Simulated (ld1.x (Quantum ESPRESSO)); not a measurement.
**Run report: Be, pseudopotential generation**

System: beryllium (Be, Z = 4), core none, reference valence 1s2 2s1 2p1, valence charge 4.
Method: RRKJ potential, LDA (PZ), scalar-relativistic, made with ld1.x (Quantum ESPRESSO) 7.5.

Input:
```
 &input
   title='Be', zed=4., rel=1, dft='PZ', iswitch=3,
   config='[He] 2s1 2p1 3d-2',
   nld=3, rlderiv=4.70, eminld=-10.0, emaxld=5.0, deld=0.04
 /
 &inputp
   pseudotype=2, tm=.false., lloc=0,
   nlcc=.false.,
   file_pseudopw='Be.UPF', file_wfcaegen='ae.wfc', file_wfcncgen='nc.wfc', file_beta='beta', file_chi='chi'
 /
3
2P  2  1   1.00   0.00  4.20  4.20  0.0
3D  3  2  -2.00   0.05  4.35  4.35  0.0
1S  1  0   2.00   0.00  0.30  0.30  0.0
 &test
   configts(1)='1s2 2s1 2p1'
 /
```

Hardware: 1 CPU thread, shared host.

Launched with:
```bash
ld1.x < Be.in > Be.out
```

The program's output:
```
     Program LD1 v.7.5
     --------------------------- All-electron run ----------------------------

     Be
     scalar relativistic calculation

     atomic number is  4.00
     dft =PZ   lsd =0 sic =0 latt =0  beta=0.20 tr2=1.0E-14
     Exchange-correlation= PZ
                           (   1   1   0   0   0   0   0)
     mesh =1041 r(mesh) = 100.85720 a.u. xmin = -7.00 dx = 0.01250
     1 Ry =  13.60569312 eV, c = 137.03599908

     n l     nl                  e(Ry)          e(Ha)          e(eV)
     1 0     1S 1( 2.00)        -7.8082        -3.9041      -106.2361
     2 0     2S 1( 1.00)        -0.4514        -0.2257        -6.1414
     2 1     2P 1( 1.00)        -0.1914        -0.0957        -2.6042

     final scf error:  9.4E-15 reached in  22 iterations

     Etot =     -28.639324 Ry,     -14.319662 Ha,    -389.657850 eV

     Ekin =      28.379872 Ry,      14.189936 Ha,     386.127828 eV
     Encl =     -66.008926 Ry,     -33.004463 Ha,    -898.097194 eV
     Eh   =      13.940478 Ry,       6.970239 Ha,     189.669871 eV
     Exc  =      -4.950748 Ry,      -2.475374 Ha,     -67.358355 eV

     normalization and overlap integrals

     s(1S/1S) =  1.000000  <r> =   0.4244  <r2> =    0.2457  r(max) =   0.2695
     s(2S/2S) =  1.000000  <r> =   2.5843  <r2> =    8.0298  r(max) =   2.0162
     s(2P/2P) =  1.000000  <r> =   3.0899  <r2> =   12.1382  r(max) =   2.2282

     ------------------------ End of All-electron run ------------------------

     --------------------- Generating NC pseudopotential ---------------------

      Generating local pot.: lloc=0, matching radius rcloc =   0.3000

      Wfc   2P  rcut= 4.215  Estimated cut-off energy=       10.04 Ry
      This function has    0 nodes for 0 < r <    4.215

      Wfc   3D  rcut= 4.322  Estimated cut-off energy=       11.95 Ry
      This function has    0 nodes for 0 < r <    4.322

     ------------------- End of pseudopotential generation -------------------

     --------------------------- All-electron run ----------------------------

     Be
     scalar relativistic calculation

     atomic number is  4.00
     dft =PZ   lsd =0 sic =0 latt =0  beta=0.20 tr2=1.0E-14
     Exchange-correlation= PZ
                           (   1   1   0   0   0   0   0)
     mesh =1041 r(mesh) = 100.85720 a.u. xmin = -7.00 dx = 0.01250
     1 Ry =  13.60569312 eV, c = 137.03599908

     n l     nl                  e(Ry)          e(Ha)          e(eV)
     1 0     1S 1( 2.00)        -7.8082        -3.9041      -106.2361
     2 0     2S 1( 1.00)        -0.4514        -0.2257        -6.1414
     2 1     2P 1( 1.00)        -0.1914        -0.0957        -2.6042

     final scf error:  9.4E-15 reached in  22 iterations

     Etot =     -28.639324 Ry,     -14.319662 Ha,    -389.657850 eV

     Ekin =      28.379872 Ry,      14.189936 Ha,     386.127828 eV
     Encl =     -66.008926 Ry,     -33.004463 Ha,    -898.097194 eV
     Eh   =      13.940478 Ry,       6.970239 Ha,     189.669871 eV
     Exc  =      -4.950748 Ry,      -2.475374 Ha,     -67.358355 eV

     normalization and overlap integrals

     s(1S/1S) =  1.000000  <r> =   0.4244  <r2> =    0.2457  r(max) =   0.2695
     s(2S/2S) =  1.000000  <r> =   2.5843  <r2> =    8.0298  r(max) =   2.0162
     s(2P/2P) =  1.000000  <r> =   3.0899  <r2> =   12.1382  r(max) =   2.2282

     ------------------------ End of All-electron run ------------------------

     Computing logarithmic derivative in   4.68786

       Warning: n=2, l=1 expected 0 nodes, found 1
       Setting wfc to zero for this iteration
       (This warning will only be printed once per wavefunction)

       Warning: n=2, l=0 expected 1 nodes, found 2
       Setting wfc to zero for this iteration
       (This warning will only be printed once per wavefunction)

 %%%%%%%%%%%%%%%%%%%%%%%%%%%%%%%%%%%%%%%%%%%%%%%%%%%%%%%%%%%%%%%%%%%%%%%%%%%%%%
     Error in routine run_pseudo (1):
     Errors in PS-KS equation
 %%%%%%%%%%%%%%%%%%%%%%%%%%%%%%%%%%%%%%%%%%%%%%%%%%%%%%%%%%%%%%%%%%%%%%%%%%%%%%

     stopping ...
```

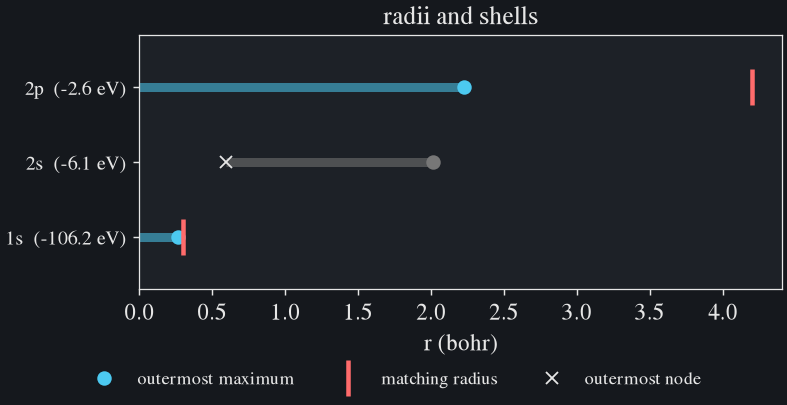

*Outer shells of the all-electron reference atom: each bar runs from the outermost node (or the nucleus) to the outermost maximum of u(r); the tick is the radius chosen for the pseudo-wave. Shells without a tick have no pseudo-wave of their own. Levels, nodes and maxima are from ld1.x, scalar-relativistic.*

- Radii against the shells: 1s: 0.30 bohr, outside the maximum; 2p: 4.20 bohr, outside the maximum.

What the run reported:

| quantity | value |
| --- | --- |
| outcome | ended with an error |

Diagnosis:

The generator stopped with the message “run_pseudo: Errors in PS-KS equation”. In words: the pseudo-atom solver did not find the valence states with the expected number of nodes, which is the usual sign of a ghost state.

Run time: the run behind this lasted 0.36 s of wall time on one thread (processor not recorded).
